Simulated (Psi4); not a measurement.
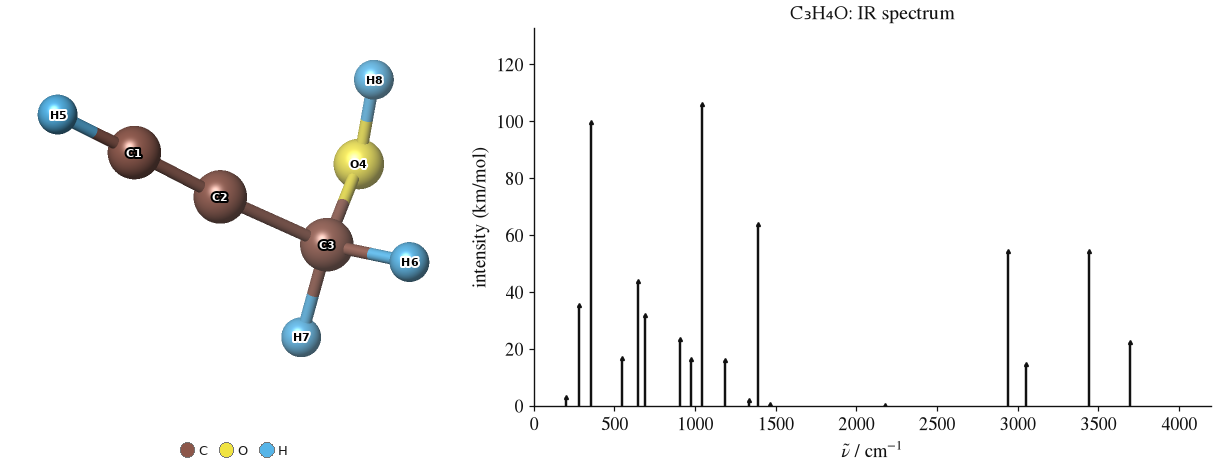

Infrared spectrum of C₃H₄O, SMILES C#CCO. Unscaled harmonic wavenumbers and double-harmonic intensities, TPSS/def2-SVP (dispersion D3(BJ)), Psi4, at a geometry relaxed at this level, isolated molecule.

### Which lines are the most intense?

1043.6 cm⁻¹ (106.1 km/mol), 356.7 cm⁻¹ (99.8 km/mol) and 1389.7 cm⁻¹ (63.8 km/mol).

### List the modes.

```
  cm⁻¹  km/mol
 198.2     2.9
 279.7    35.4
 356.7    99.8
 547.5    16.6
 648.2    43.8
 689.3    32.0
 907.3    23.4
 973.8    16.2
1043.6   106.1
1188.7    15.9
1332.5     1.9
1389.7    63.8
1463.8     0.4
2176.9     0.3
2939.1    54.5
3050.0    14.5
3441.0    54.4
3699.5    22.2
```

Note: double-zeta basis.

The Psi4 run behind this (8 atoms in its input) took 9.7 min on one thread of AMD EPYC 9B14 (Zen 4). Command: `psi4 c3h4o.dat c3h4o.out -n 1`. The host was shared, so the time is rough.
